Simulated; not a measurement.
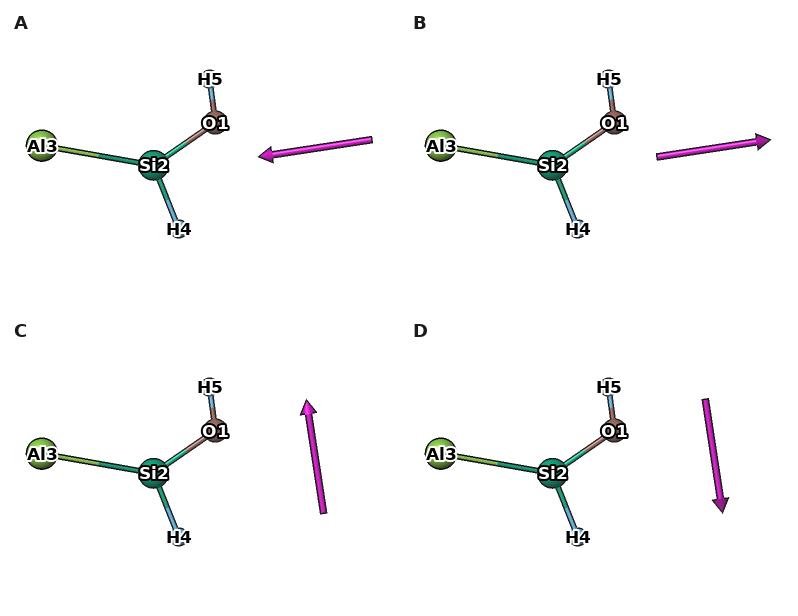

The same molecule four times, each with an arrow. State: neutral, doublet. Computed geometry: PBE0-D4/def2-TZVP optimisation. No frequency run is at hand to confirm it as a minimum. Method: UKS PBE0-D4/def2-TZVP.

Which arrow points along the dipole moment, from the negative to the positive end?

C. The dipole moment is 1.45 D; it points from the side of H4 to the side of H5 (the outermost atoms at the two ends).

Cost: the PBE0-D4/def2-TZVP run behind this (5 atoms in its input) needed 26 s of wall time on 2 threads of Arm Neoverse V2. The host was shared, and the program was a development build.
